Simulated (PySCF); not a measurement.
**Run report: SiH3Br, geometry relaxation**

SiH3Br, SMILES [SiH3]Br, computed with HF/ma-def2-TZVP, RHF (PySCF 2.14.0).

The geometry comes from this level: PBE0-D4/def2-TZVP.

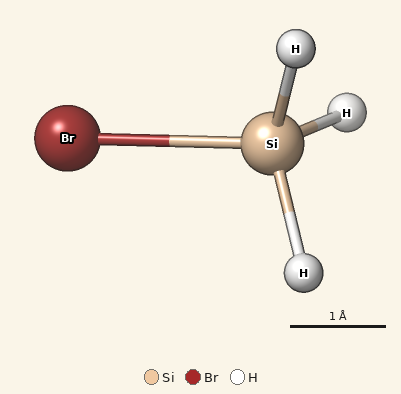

The input geometry (ball-and-stick view, seen at a tilt). Bond lengths as drawn: Br–Si 2.22 Å and H–Si 1.48 Å.

## The input (calc.py)
```python
from pyscf import gto, scf
from pyscf.geomopt.geometric_solver import kernel as optimise

mol = gto.M(
    atom='input.xyz',
    max_memory=1860,
    verbose=3,
    basis='ma-def2-tzvp',
)

mf = scf.RHF(mol)
mf.conv_tol = 1e-10
converged, mol_eq = optimise(mf, maxsteps=60, convergence_set='GAU_TIGHT')
print('converged:', converged)
print(mol_eq.tostring())

mf.reset(mol_eq)
mol = mol_eq
mf.kernel()
if not mf.converged:
    mf = mf.newton().run(mf.mo_coeff, mf.mo_occ)
etot = mf.e_tot
print('E(%s) = %.9f' % ('HF', etot))
```

## File input.xyz
```
5

Si    -0.147420     0.056100    -0.043220
Br     1.853020    -0.705130     0.543250
H     -1.064550    -0.105170     1.107850
H     -0.625550    -0.731350    -1.202270
H     -0.015510     1.485560    -0.405610
```

Run on 1 thread of Arm Neoverse V1, 24 GiB of memory available, shared host.

Command:
```bash
OMP_NUM_THREADS=1 python calc.py
```

## The program's output
```
#|     Arguments passed to driver run_optimizer():      |#
convergence_set           GAU_TIGHT
customengine              <pyscf.geomopt.geometric_solver.PySCFEngine object>
maxiter                   60
----------------------------------------------------------
Custom engine selected.
Bonds will be generated from interatomic distances less than 1.20 times sum of covalent radii
15 internal coordinates being used (instead of 15 Cartesians)
Internal coordinate system (atoms numbered from 1):
Distance 1-2
Distance 1-3
Distance 1-4
Distance 1-5
Angle 2-1-3
Angle 2-1-4
Angle 2-1-5
Angle 3-1-4
Angle 3-1-5
Angle 4-1-5
Translation-X 1-5
Translation-Y 1-5
Translation-Z 1-5
Rotation-A 1-5
Rotation-B 1-5
Rotation-C 1-5
<class 'geometric.internal.Distance'> : 4
<class 'geometric.internal.Angle'> : 6
<class 'geometric.internal.TranslationX'> : 1
<class 'geometric.internal.TranslationY'> : 1
<class 'geometric.internal.TranslationZ'> : 1
<class 'geometric.internal.RotationA'> : 1
<class 'geometric.internal.RotationB'> : 1
<class 'geometric.internal.RotationC'> : 1
> ===== Optimization Info: ====
> Job type: Energy minimization
> Maximum number of optimization cycles: 60
> Initial / maximum trust radius (Angstrom): 0.100 / 0.300
> Convergence Criteria:
> Will converge when all 5 criteria are reached:
>  |Delta-E| < 1.00e-06
>  RMS-Grad  < 1.00e-05
>  Max-Grad  < 1.50e-05
>  RMS-Disp  < 4.00e-05
>  Max-Disp  < 6.00e-05
> === End Optimization Info ===

Geometry optimization cycle 1
Cartesian coordinates (Angstrom)
 Atom        New coordinates             dX        dY        dZ
  Si  -0.147420   0.056100  -0.043220    0.000000  0.000000  0.000000
  Br   1.853020  -0.705130   0.543250    0.000000  0.000000  0.000000
   H  -1.064550  -0.105170   1.107850    0.000000  0.000000  0.000000
   H  -0.625550  -0.731350  -1.202270    0.000000  0.000000  0.000000
   H  -0.015510   1.485560  -0.405610    0.000000  0.000000  0.000000

WARN: Mole.unit (angstrom) is changed to Bohr

converged SCF energy = -2863.14925280436
--------------- RHF_Scanner gradients ---------------
         x                y                z
0 Si     0.0077140956    -0.0029346811     0.0022597115
1 Br    -0.0032584649     0.0012399475    -0.0009556103
2 H    -0.0031293196    -0.0005000450     0.0037879479
3 H    -0.0016735544    -0.0025748430    -0.0038656677
4 H     0.0003472432     0.0047696217    -0.0012263814
----------------------------------------------
cycle 1: E = -2863.1492528  dE = -2863.15  norm(grad) = 0.0126267
Step    0 : Gradient = 5.647e-03/8.557e-03 (rms/max) Energy = -2863.1492528044
Hessian Eigenvalues: 5.00000e-02 5.00000e-02 5.00000e-02 ... 1.77462e-01 1.77462e-01 1.80497e-01

Geometry optimization cycle 2
Cartesian coordinates (Angstrom)
 Atom        New coordinates             dX        dY        dZ
  Si  -0.152491   0.058029  -0.044706   -0.005071  0.001929 -0.001486
  Br   1.857501  -0.706836   0.544569    0.004481 -0.001706  0.001319
   H  -1.059557  -0.102141   1.095597    0.004993  0.003029 -0.012253
   H  -0.624806  -0.722268  -1.192212    0.000744  0.009082  0.010058
   H  -0.020657   1.473226  -0.403248   -0.005147 -0.012334  0.002362
converged SCF energy = -2863.14947546638
--------------- RHF_Scanner gradients ---------------
         x                y                z
0 Si     0.0007746075    -0.0002947835     0.0002270873
1 Br    -0.0005866649     0.0002232524    -0.0001720769
2 H     0.0002111079     0.0002014042    -0.0007220059
3 H    -0.0000311764     0.0005467329     0.0005532963
4 H    -0.0003678741    -0.0006766061     0.0001136993
----------------------------------------------
cycle 2: E = -2863.14947547  dE = -0.000222662  norm(grad) = 0.00172645
Step    1 : Displace = 1.104e-02/1.357e-02 (rms/max) Trust = 1.000e-01 (=) Grad = 7.721e-04/8.594e-04 (rms/max) E (change) = -2863.1494754664 (-2.227e-04) Quality = 0.918
Hessian Eigenvalues: 5.00000e-02 5.00000e-02 5.00000e-02 ... 1.77461e-01 1.77462e-01 2.15639e-01

Geometry optimization cycle 3
Cartesian coordinates (Angstrom)
 Atom        New coordinates             dX        dY        dZ
  Si  -0.154535   0.058807  -0.045305   -0.002044  0.000778 -0.000599
  Br   1.857267  -0.706747   0.544501   -0.000234  0.000089 -0.000068
   H  -1.059751  -0.103050   1.098272   -0.000194 -0.000908  0.002675
   H  -0.624157  -0.724378  -1.193982    0.000649 -0.002110 -0.001770
   H  -0.018834   1.475378  -0.403486    0.001823  0.002152 -0.000238
converged SCF energy = -2863.14948446777
--------------- RHF_Scanner gradients ---------------
         x                y                z
0 Si     0.0003173765    -0.0001207711     0.0000929980
1 Br    -0.0001800969     0.0000685380    -0.0000528311
2 H    -0.0000279169     0.0000290270    -0.0000593547
3 H    -0.0000436918     0.0000515012     0.0000239287
4 H    -0.0000656710    -0.0000282951    -0.0000047410
----------------------------------------------
cycle 3: E = -2863.14948447  dE = -9.00139e-06  norm(grad) = 0.000423439
Step    2 : Displace = 2.418e-03/2.832e-03 (rms/max) Trust = 1.414e-01 (+) Grad = 1.894e-04/3.521e-04 (rms/max) E (change) = -2863.1494844678 (-9.001e-06) Quality = 1.156
Hessian Eigenvalues: 5.00000e-02 5.00000e-02 5.00000e-02 ... 1.77461e-01 1.77462e-01 2.17665e-01

Geometry optimization cycle 4
Cartesian coordinates (Angstrom)
 Atom        New coordinates             dX        dY        dZ
  Si  -0.155236   0.059074  -0.045511   -0.000701  0.000267 -0.000206
  Br   1.857289  -0.706755   0.544508    0.000022 -0.000008  0.000007
   H  -1.059664  -0.103227   1.098699    0.000087 -0.000178  0.000427
   H  -0.623947  -0.724732  -1.194209    0.000210 -0.000354 -0.000227
   H  -0.018451   1.475650  -0.403488    0.000383  0.000273 -0.000002
converged SCF energy = -2863.1494848322
--------------- RHF_Scanner gradients ---------------
         x                y                z
0 Si     0.0000141115    -0.0000053695     0.0000041274
1 Br    -0.0000099108     0.0000037724    -0.0000029104
2 H    -0.0000029653    -0.0000004742     0.0000035969
3 H    -0.0000015767    -0.0000024547    -0.0000036616
4 H     0.0000003413     0.0000045259    -0.0000011523
----------------------------------------------
cycle 4: E = -2863.14948483  dE = -3.64435e-07  norm(grad) = 2.07781e-05
Step    3 : Displace = 5.038e-04/7.781e-04 (rms/max) Trust = 2.000e-01 (+) Grad = 9.292e-06/1.565e-05 (rms/max) E (change) = -2863.1494848322 (-3.644e-07) Quality = 1.022
Hessian Eigenvalues: 5.00000e-02 5.00000e-02 5.00000e-02 ... 1.77461e-01 1.77462e-01 2.19946e-01

Geometry optimization cycle 5
Cartesian coordinates (Angstrom)
 Atom        New coordinates             dX        dY        dZ
  Si  -0.155251   0.059079  -0.045515   -0.000015  0.000006 -0.000004
  Br   1.857309  -0.706763   0.544514    0.000020 -0.000008  0.000006
   H  -1.059664  -0.103225   1.098692    0.000001  0.000002 -0.000007
   H  -0.623948  -0.724726  -1.194204   -0.000002  0.000006  0.000005
   H  -0.018456   1.475644  -0.403487   -0.000005 -0.000006  0.000001
converged SCF energy = -2863.1494848328
--------------- RHF_Scanner gradients ---------------
         x                y                z
0 Si     0.0000004409    -0.0000001674     0.0000001266
1 Br     0.0000001008    -0.0000000381     0.0000000282
2 H    -0.0000003008    -0.0000000072     0.0000002521
3 H    -0.0000001935    -0.0000001604    -0.0000002994
4 H    -0.0000000475     0.0000003732    -0.0000001074
----------------------------------------------
cycle 5: E = -2863.14948483  dE = -5.92536e-10  norm(grad) = 8.43067e-07
```

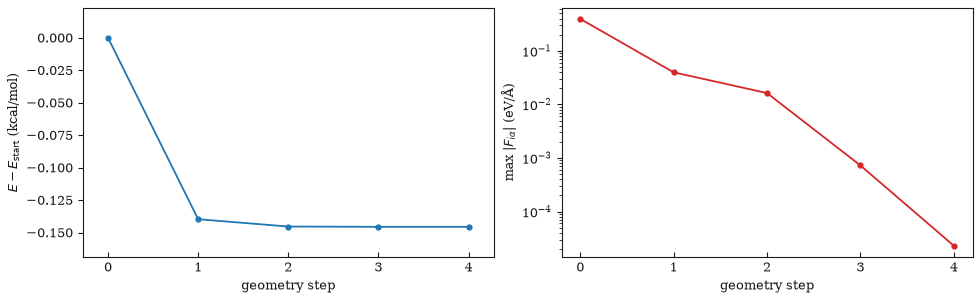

Progress of the relaxation, step by step (steps are counted from 0). The energy falls by 0.15 kcal/mol in 4 geometry steps. The largest force component goes from 0.4 to under 0.0001 eV/Å. The largest moves after the best rigid fit, 0.011 Å, are those of H3, H4 and H5. By element the largest moves are H 0.011 Å, Si 0.009 Å, Br 0.005 Å. Among the contacts that change: Si1–Br2 2.219 → 2.233 Å, Si1–H3 1.481 → 1.467 Å. (Atoms are counted from 1 in the order of the input.)

```
Step    4 : Displace = 1.398e-05/2.275e-05 (rms/max) Trust = 2.828e-01 (+) Grad = 3.770e-07/4.883e-07 (rms/max) E (change) = -2863.1494848328 (-5.925e-10) Quality = 1.043
Hessian Eigenvalues: 5.00000e-02 5.00000e-02 5.00000e-02 ... 1.77461e-01 1.77462e-01 2.19946e-01
Converged! =D

converged: True
Si         -0.15525139        0.05907923       -0.04551498
Br          1.85730911       -0.70676272        0.54451404
H          -1.05966353       -0.10322467        1.09869180
H          -0.62394824       -0.72472591       -1.19420371
H          -0.01845595        1.47564407       -0.40348715
converged SCF energy = -2863.1494848328
E(HF) = -2863.149484833
```

## Trajectory as extended XYZ (Å, eV, eV/Å), 5 frames, from step=0 to step=4
```
5
Properties=species:S:1:pos:R:3:forces:R:3 step=0 energy=-77910.26020
Si   -0.1474    0.0561   -0.0432   -0.3967   0.1509  -0.1162
Br    1.8530   -0.7051    0.5433    0.1676  -0.0638   0.0491
H    -1.0646   -0.1052    1.1079    0.1609   0.0257  -0.1948
H    -0.6256   -0.7313   -1.2023    0.0861   0.1324   0.1988
H    -0.0155    1.4856   -0.4056   -0.0179  -0.2453   0.0631
5
Properties=species:S:1:pos:R:3:forces:R:3 step=1 energy=-77910.26626
Si   -0.1525    0.0580   -0.0447   -0.0398   0.0152  -0.0117
Br    1.8575   -0.7068    0.5446    0.0302  -0.0115   0.0088
H    -1.0596   -0.1021    1.0956   -0.0109  -0.0104   0.0371
H    -0.6248   -0.7223   -1.1922    0.0016  -0.0281  -0.0285
H    -0.0207    1.4732   -0.4032    0.0189   0.0348  -0.0058
5
Properties=species:S:1:pos:R:3:forces:R:3 step=2 energy=-77910.26650
Si   -0.1545    0.0588   -0.0453   -0.0163   0.0062  -0.0048
Br    1.8573   -0.7067    0.5445    0.0093  -0.0035   0.0027
H    -1.0598   -0.1031    1.0983    0.0014  -0.0015   0.0031
H    -0.6242   -0.7244   -1.1940    0.0022  -0.0026  -0.0012
H    -0.0188    1.4754   -0.4035    0.0034   0.0015   0.0002
5
Properties=species:S:1:pos:R:3:forces:R:3 step=3 energy=-77910.26651
Si   -0.1552    0.0591   -0.0455   -0.0007   0.0003  -0.0002
Br    1.8573   -0.7068    0.5445    0.0005  -0.0002   0.0001
H    -1.0597   -0.1032    1.0987    0.0002   0.0000  -0.0002
H    -0.6239   -0.7247   -1.1942    0.0001   0.0001   0.0002
H    -0.0185    1.4756   -0.4035    0.0000  -0.0002   0.0001
5
Properties=species:S:1:pos:R:3:forces:R:3 step=4 energy=-77910.26651
Si   -0.1553    0.0591   -0.0455    0.0000   0.0000   0.0000
Br    1.8573   -0.7068    0.5445    0.0000   0.0000   0.0000
H    -1.0597   -0.1032    1.0987    0.0000   0.0000   0.0000
H    -0.6239   -0.7247   -1.1942    0.0000   0.0000   0.0000
H    -0.0185    1.4756   -0.4035    0.0000   0.0000   0.0000
```

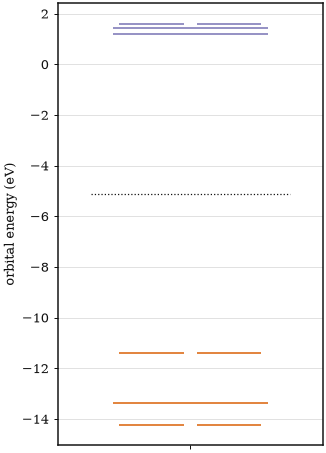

Orbital energies near the frontier; the dotted line parts filled from empty levels, and levels within 0.02 eV of each other stand side by side. Highest filled −11.41 eV, lowest empty 1.20 eV, 12.61 eV apart.

## Results in brief

- outcome: converged
- total energy: −2863.149485 hartree
- basis functions: 111
- HOMO: −11.41 eV
- LUMO: 1.20 eV
- dipole moment: 1.65 D
- wall time: 68 s
- peak memory: 0.28 GiB
